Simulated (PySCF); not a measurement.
# CN···C2H5: magnetic exchange

What do calculations give for the magnetic exchange of CN···C2H5?

Computed with PySCF 2.14.0 and routines of our own; the level stands in each step. Atoms count from 0.

## (1) The system as given

9 atoms, charge 0, high-spin multiplicity 3; geometry from: GFN2-xTB fragments, placed rigidly.

The system (radical pair): CN···C2H5. The radical centres are 3.62 Å apart, tilted by 45 degrees; the spin sites are atoms 0, 1 (1 unpaired) and atoms 2, 3, 4, 5, 6, 7, 8 (1 unpaired).

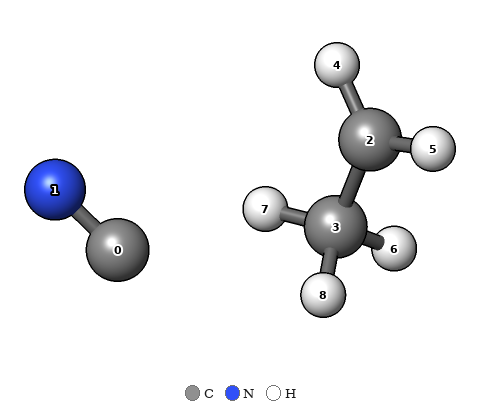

The starting geometry (carbon grey, nitrogen blue, hydrogen white).

## (2) Magnetic exchange: CASSCF and SC-NEVPT2/def2-SVP (2,2)

Job settings and geometry (Å):

```
{"job": {"kind": "cas", "basis": "def2-SVP", "active": "magnetic", "zfs": true}, "charge": 0, "high_spin_multiplicity": 3, "spin_sites": [[[0, 1], 1], [[2, 3, 4, 5, 6, 7, 8], 1]]}
C     -1.204200    -0.416400    -2.142700
N     -2.339900    -0.416400    -2.142700
C      0.195800    -0.416400     1.201300
C      0.710400     0.499300     0.172000
H     -0.781800    -0.289600     1.620200
H      0.825700    -1.190700     1.593900
H      1.499400     1.147900     0.575100
H     -0.076500     1.135900    -0.225200
H      1.170900    -0.053600    -0.651900
```

Level: CASSCF and SC-NEVPT2/def2-SVP spin states, gas phase.

Started as:

```
$ OMP_NUM_THREADS=1 python exch_run.py task.json out
```

This one command runs all jobs of the session in turn.

Output:

```text
start orbitals: natural orbitals of the high-spin HF determinant (converged)
active space: 2 electrons in 2 orbitals, 14 closed; orbitals optimised for multiplicities 3 1
macro   0  E = -170.6489018306  dE =  0.000e+00  |g| = 9.067e-02
macro   1  E = -170.6501788133  dE = -1.277e-03  |g| = 3.193e-02
macro   2  E = -170.6505129814  dE = -3.342e-04  |g| = 1.588e-02
macro   3  E = -170.6505789978  dE = -6.602e-05  |g| = 1.035e-02
macro   4  E = -170.6506029447  dE = -2.395e-05  |g| = 5.791e-03
macro   5  E = -170.6506062151  dE = -3.270e-06  |g| = 2.903e-03
macro   6  E = -170.6506068735  dE = -6.584e-07  |g| = 7.198e-04
macro   7  E = -170.6506070615  dE = -1.880e-07  |g| = 4.631e-04
macro   8  E = -170.6506072342  dE = -1.727e-07  |g| = 7.412e-04
macro   9  E = -170.6506073764  dE = -1.422e-07  |g| = 6.275e-04
macro  10  E = -170.6506074274  dE = -5.099e-08  |g| = 2.404e-04
CASSCF converged, mean energy = -170.6506074274
2S+1 = 3  root 0  E(CAS) = -170.65070385  E(NEVPT2) = -171.18467697  occupations 1.000 1.000
2S+1 = 1  root 0  E(CAS) = -170.65051101  E(NEVPT2) = -171.18451734  occupations 1.024 0.976
2S+1 = 1  root 1  E(CAS) = -170.44589298  E(NEVPT2) = -171.17952969  occupations 2.000 0.000
2S+1 = 1  root 2  E(CAS) = -169.97559157  E(NEVPT2) = -170.71039362  occupations 2.000 0.000
D(spin-spin) = -0.0614 cm-1, E/D = 0.031
D(spin-orbit) = 0.0000 cm-1, D(total) = -0.0614 cm-1, E/D = 0.031
```

It took 1.7 s on 1 thread of Arm Neoverse V2, shared host; peak memory 0.25 GiB.

In short:

```tsv
quantity	value
J (CASSCF)	21 cm⁻¹
J (NEVPT2)	18 cm⁻¹
low less high spin (NEVPT2)	0.1 kcal/mol
diradical index y0	0.98
zero-field D	-0.061 cm⁻¹
```

Mulliken spin populations of the high-spin state:

```tsv
atom	value (e)
C0	0.92
N1	0.08
C2	0.96
C3	0.00
H4	0.01
H5	0.01
H6	0.02
H7	0.00
H8	0.01
```

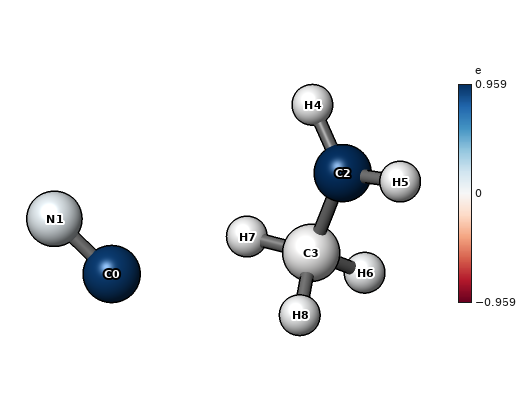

Mulliken spin populations of the high-spin state, as colours on the atoms.

## (3) Magnetic exchange: HF/def2-SVP

Settings changed since step 2:

```diff
@@ -1,2 +1,2 @@
-{"job": {"kind": "cas", "basis": "def2-SVP", "active": "magnetic", "zfs": true}, "charge": 0, "high_spin_multiplicity": 3, "spin_sites": [[[0, 1], 1], [[2, 3, 4, 5, 6, 7, 8], 1]]}
+{"job": {"kind": "bs", "xc": "HF", "basis": "def2-SVP", "rks": true}, "charge": 0, "high_spin_multiplicity": 3, "spin_sites": [[[0, 1], 1], [[2, 3, 4, 5, 6, 7, 8], 1]]}
 C     -1.204200    -0.416400    -2.142700
```

Level: HF/def2-SVP high-spin, broken-symmetry and restricted single points, gas phase.

Output:

```text
high-spin state, multiplicity 3
final grid: 71480 points
cycle   1  E = -170.5619456642  dE =  2.024e-01  |g| = 3.220e-01  |ddm| = 2.044e+00
cycle   2  E = -170.6138246701  dE = -5.188e-02  |g| = 2.285e-01  |ddm| = 4.998e-01
cycle   3  E = -170.6396926327  dE = -2.587e-02  |g| = 9.300e-02  |ddm| = 2.195e-01
cycle   4  E = -170.6480925139  dE = -8.400e-03  |g| = 3.970e-02  |ddm| = 1.162e-01
cycle   5  E = -170.6526442727  dE = -4.552e-03  |g| = 3.506e-02  |ddm| = 8.298e-02
cycle   6  E = -170.6582435920  dE = -5.599e-03  |g| = 2.824e-02  |ddm| = 1.161e-01
cycle   7  E = -170.6627797109  dE = -4.536e-03  |g| = 2.171e-02  |ddm| = 1.248e-01
cycle   8  E = -170.6644935830  dE = -1.714e-03  |g| = 1.975e-02  |ddm| = 5.390e-02
cycle   9  E = -170.6672495364  dE = -2.756e-03  |g| = 1.386e-02  |ddm| = 1.076e-01
cycle  10  E = -170.6683718114  dE = -1.122e-03  |g| = 1.406e-02  |ddm| = 9.158e-02
cycle  11  E = -170.6688136518  dE = -4.418e-04  |g| = 7.468e-03  |ddm| = 1.105e-01
cycle  12  E = -170.6689677095  dE = -1.541e-04  |g| = 1.683e-03  |ddm| = 4.257e-02
cycle  13  E = -170.6689743902  dE = -6.681e-06  |g| = 4.087e-04  |ddm| = 7.110e-03
cycle  14  E = -170.6689746915  dE = -3.013e-07  |g| = 1.638e-04  |ddm| = 1.780e-03
cycle  15  E = -170.6689747771  dE = -8.561e-08  |g| = 6.679e-05  |ddm| = 9.784e-04
cycle  16  E = -170.6689747866  dE = -9.444e-09  |g| = 2.668e-05  |ddm| = 1.868e-04
converged SCF energy = -170.6689747866

broken-symmetry state, M_S = 0, start: spins of the second site flipped
final grid: 71480 points
cycle   1  E = -170.6575092234  dE = -8.648e-03  |g| = 4.106e-02  |ddm| = 1.440e-01
cycle   2  E = -170.6601742234  dE = -2.665e-03  |g| = 2.866e-02  |ddm| = 6.212e-02
cycle   3  E = -170.6625822789  dE = -2.408e-03  |g| = 2.317e-02  |ddm| = 6.157e-02
cycle   4  E = -170.6639520470  dE = -1.370e-03  |g| = 2.037e-02  |ddm| = 3.866e-02
cycle   5  E = -170.6664485679  dE = -2.497e-03  |g| = 1.507e-02  |ddm| = 8.562e-02
cycle   6  E = -170.6683150695  dE = -1.867e-03  |g| = 8.203e-03  |ddm| = 9.665e-02
cycle   7  E = -170.6688720122  dE = -5.569e-04  |g| = 1.721e-03  |ddm| = 7.572e-02
cycle   8  E = -170.6688755073  dE = -3.495e-06  |g| = 9.041e-04  |ddm| = 4.809e-03
cycle   9  E = -170.6688796751  dE = -4.168e-06  |g| = 3.715e-04  |ddm| = 6.479e-03
cycle  10  E = -170.6688800236  dE = -3.485e-07  |g| = 1.978e-04  |ddm| = 1.049e-03
cycle  11  E = -170.6688801673  dE = -1.436e-07  |g| = 6.958e-05  |ddm| = 8.546e-04
cycle  12  E = -170.6688801821  dE = -1.481e-08  |g| = 3.450e-05  |ddm| = 2.490e-04
cycle  13  E = -170.6688801853  dE = -3.217e-09  |g| = 1.817e-05  |ddm| = 1.116e-04
converged SCF energy = -170.6688801853

<S^2> high spin = 2.2998, broken symmetry = 1.3000
E(HS) - E(BS) = -20.76 cm-1
J_noodleman = 20.76 cm-1
J_unprojected = 10.38 cm-1
J_yamaguchi = 20.77 cm-1

restricted closed-shell singlet
final grid: 71480 points
cycle   1  E = -169.5717561680  dE =  8.693e-01  |g| = 1.363e+00  |ddm| = 2.253e+00
cycle   2  E = -169.6074156937  dE = -3.566e-02  |g| = 1.885e+00  |ddm| = 2.933e+00
cycle   3  E = -170.4668451693  dE = -8.594e-01  |g| = 6.462e-01  |ddm| = 1.424e+00
cycle   4  E = -170.5671248041  dE = -1.003e-01  |g| = 3.625e-01  |ddm| = 4.738e-01
cycle   5  E = -170.6063509599  dE = -3.923e-02  |g| = 7.481e-02  |ddm| = 4.039e-01
cycle   6  E = -170.6087572754  dE = -2.406e-03  |g| = 9.339e-03  |ddm| = 1.527e-01
cycle   7  E = -170.6088742865  dE = -1.170e-04  |g| = 3.972e-03  |ddm| = 3.588e-02
cycle   8  E = -170.6089201242  dE = -4.584e-05  |g| = 2.089e-03  |ddm| = 2.180e-02
cycle   9  E = -170.6089389866  dE = -1.886e-05  |g| = 7.980e-04  |ddm| = 1.756e-02
cycle  10  E = -170.6089420609  dE = -3.074e-06  |g| = 2.098e-04  |ddm| = 8.784e-03
cycle  11  E = -170.6089422084  dE = -1.475e-07  |g| = 7.920e-05  |ddm| = 1.770e-03
cycle  12  E = -170.6089422227  dE = -1.434e-08  |g| = 2.639e-05  |ddm| = 4.576e-04
cycle  13  E = -170.6089422240  dE = -1.301e-09  |g| = 9.671e-06  |ddm| = 1.415e-04
converged SCF energy = -170.6089422240
```

Run time: 1 s. Hardware: 1 thread of Arm Neoverse V2, shared host; peak memory 0.22 GiB.

The high-spin determinant is itself spin-contaminated (⟨S²⟩ 2.30 against 2.00), which the projection doesn't allow for.

From this job:

```tsv
quantity	value
J (Yamaguchi)	21 cm⁻¹
low less high spin, projected	0.1 kcal/mol
closed shell less high spin (no spin gap: the broken-symmetry state lies far lower)	37.7 kcal/mol
```

## (4) Magnetic exchange: wB97X/def2-SVP

Settings changed since step 3:

```diff
@@ -1,2 +1,2 @@
-{"job": {"kind": "bs", "xc": "HF", "basis": "def2-SVP", "rks": true}, "charge": 0, "high_spin_multiplicity": 3, "spin_sites": [[[0, 1], 1], [[2, 3, 4, 5, 6, 7, 8], 1]]}
+{"job": {"kind": "bs", "xc": "wB97X", "grid": 1, "basis": "def2-SVP", "rks": true}, "charge": 0, "high_spin_multiplicity": 3, "spin_sites": [[[0, 1], 1], [[2, 3, 4, 5, 6, 7, 8], 1]]}
 C     -1.204200    -0.416400    -2.142700
```

Method: wB97X/def2-SVP high-spin, broken-symmetry and restricted single points, gas phase.

Output:

```text
high-spin state, multiplicity 3
final grid: 33024 points
cycle   1  E = -171.6673809410  dE = -2.123e-02  |g| = 5.382e-02  |ddm| = 2.439e-01
cycle   2  E = -171.6724718932  dE = -5.091e-03  |g| = 3.616e-02  |ddm| = 9.165e-02
cycle   3  E = -171.6747403430  dE = -2.268e-03  |g| = 2.929e-02  |ddm| = 5.373e-02
cycle   4  E = -171.6770891215  dE = -2.349e-03  |g| = 1.975e-02  |ddm| = 7.205e-02
cycle   5  E = -171.6782358498  dE = -1.147e-03  |g| = 8.734e-03  |ddm| = 6.316e-02
cycle   6  E = -171.6784991577  dE = -2.633e-04  |g| = 2.219e-03  |ddm| = 3.749e-02
cycle   7  E = -171.6785163022  dE = -1.714e-05  |g| = 9.001e-04  |ddm| = 9.430e-03
cycle   8  E = -171.6785185691  dE = -2.267e-06  |g| = 4.378e-04  |ddm| = 2.870e-03
cycle   9  E = -171.6785192118  dE = -6.427e-07  |g| = 2.426e-04  |ddm| = 1.402e-03
cycle  10  E = -171.6785194723  dE = -2.605e-07  |g| = 1.590e-04  |ddm| = 8.065e-04
cycle  11  E = -171.6785196949  dE = -2.225e-07  |g| = 9.281e-05  |ddm| = 1.001e-03
cycle  12  E = -171.6785197871  dE = -9.225e-08  |g| = 5.702e-05  |ddm| = 6.507e-04
cycle  13  E = -171.6785198187  dE = -3.157e-08  |g| = 4.881e-05  |ddm| = 4.169e-04
cycle  14  E = -171.6785198308  dE = -1.212e-08  |g| = 1.761e-05  |ddm| = 2.963e-04
cycle  15  E = -171.6785198320  dE = -1.227e-09  |g| = 1.051e-05  |ddm| = 9.843e-05
converged SCF energy = -171.6785198320

broken-symmetry state, M_S = 0, start: spins of the second site flipped
final grid: 33024 points
cycle   1  E = -171.6776394794  dE = -3.576e-03  |g| = 1.984e-02  |ddm| = 8.223e-02
cycle   2  E = -171.6782600423  dE = -6.206e-04  |g| = 1.223e-02  |ddm| = 3.924e-02
cycle   3  E = -171.6784828834  dE = -2.228e-04  |g| = 1.289e-02  |ddm| = 2.564e-02
cycle   4  E = -171.6787122168  dE = -2.293e-04  |g| = 4.608e-03  |ddm| = 2.347e-02
cycle   5  E = -171.6789026597  dE = -1.904e-04  |g| = 2.321e-03  |ddm| = 3.865e-02
cycle   6  E = -171.6789693853  dE = -6.673e-05  |g| = 1.498e-03  |ddm| = 2.371e-02
cycle   7  E = -171.6790027728  dE = -3.339e-05  |g| = 9.054e-04  |ddm| = 1.858e-02
cycle   8  E = -171.6790196665  dE = -1.689e-05  |g| = 5.595e-04  |ddm| = 1.622e-02
cycle   9  E = -171.6790240516  dE = -4.385e-06  |g| = 3.266e-04  |ddm| = 7.895e-03
cycle  10  E = -171.6790255627  dE = -1.511e-06  |g| = 2.056e-04  |ddm| = 4.661e-03
cycle  11  E = -171.6790260695  dE = -5.068e-07  |g| = 1.244e-04  |ddm| = 2.584e-03
cycle  12  E = -171.6790262228  dE = -1.533e-07  |g| = 6.269e-05  |ddm| = 1.717e-03
cycle  13  E = -171.6790262467  dE = -2.387e-08  |g| = 5.705e-05  |ddm| = 5.861e-04
cycle  14  E = -171.6790262546  dE = -7.877e-09  |g| = 2.573e-05  |ddm| = 1.899e-04
converged SCF energy = -171.6790262546

<S^2> high spin = 2.0200, broken symmetry = 0.9934
E(HS) - E(BS) = 111.15 cm-1
J_noodleman = -111.15 cm-1
J_unprojected = -55.57 cm-1
J_yamaguchi = -108.26 cm-1

restricted closed-shell singlet
final grid: 33024 points
cycle   1  E = -170.4969885481  dE =  9.990e-01  |g| = 1.521e+00  |ddm| = 2.264e+00
cycle   2  E = -160.6758839252  dE =  9.821e+00  |g| = 3.618e+00  |ddm| = 4.392e+00
cycle   3  E = -170.8202745916  dE = -1.014e+01  |g| = 1.229e+00  |ddm| = 4.187e+00
cycle   4  E = -171.4570761027  dE = -6.368e-01  |g| = 8.116e-01  |ddm| = 2.178e+00
cycle   5  E = -171.5720206400  dE = -1.149e-01  |g| = 4.411e-01  |ddm| = 4.068e-01
cycle   6  E = -171.6047483105  dE = -3.273e-02  |g| = 3.158e-01  |ddm| = 2.186e-01
cycle   7  E = -171.6396442704  dE = -3.490e-02  |g| = 7.011e-02  |ddm| = 4.303e-01
cycle   8  E = -171.6430663879  dE = -3.422e-03  |g| = 1.958e-02  |ddm| = 1.817e-01
cycle   9  E = -171.6447467184  dE = -1.680e-03  |g| = 2.945e-02  |ddm| = 1.356e-01
cycle  10  E = -171.6463015581  dE = -1.555e-03  |g| = 2.908e-02  |ddm| = 1.453e-01
cycle  11  E = -171.6473651164  dE = -1.064e-03  |g| = 1.654e-02  |ddm| = 1.420e-01
cycle  12  E = -171.6477703177  dE = -4.052e-04  |g| = 4.583e-03  |ddm| = 1.039e-01
cycle  13  E = -171.6478439153  dE = -7.360e-05  |g| = 2.569e-03  |ddm| = 4.119e-02
cycle  14  E = -171.6478617806  dE = -1.787e-05  |g| = 9.581e-04  |ddm| = 1.642e-02
cycle  15  E = -171.6478643391  dE = -2.559e-06  |g| = 5.424e-04  |ddm| = 6.394e-03
cycle  16  E = -171.6478653017  dE = -9.626e-07  |g| = 3.644e-04  |ddm| = 8.832e-03
cycle  17  E = -171.6478654995  dE = -1.979e-07  |g| = 5.912e-05  |ddm| = 1.977e-03
cycle  18  E = -171.6478655099  dE = -1.035e-08  |g| = 2.913e-05  |ddm| = 3.108e-04
cycle  19  E = -171.6478655146  dE = -4.702e-09  |g| = 1.806e-05  |ddm| = 2.086e-04
converged SCF energy = -171.6478655146
```

Wall time 7.2 s (1 thread of Arm Neoverse V2, shared host); peak memory 0.3 GiB.

Key values:

```tsv
quantity	value
J (Yamaguchi)	-108 cm⁻¹
low less high spin, projected	-0.6 kcal/mol
closed shell less high spin (no spin gap: the broken-symmetry state lies far lower)	19.2 kcal/mol
```

(Continued in part 2 of 2.)
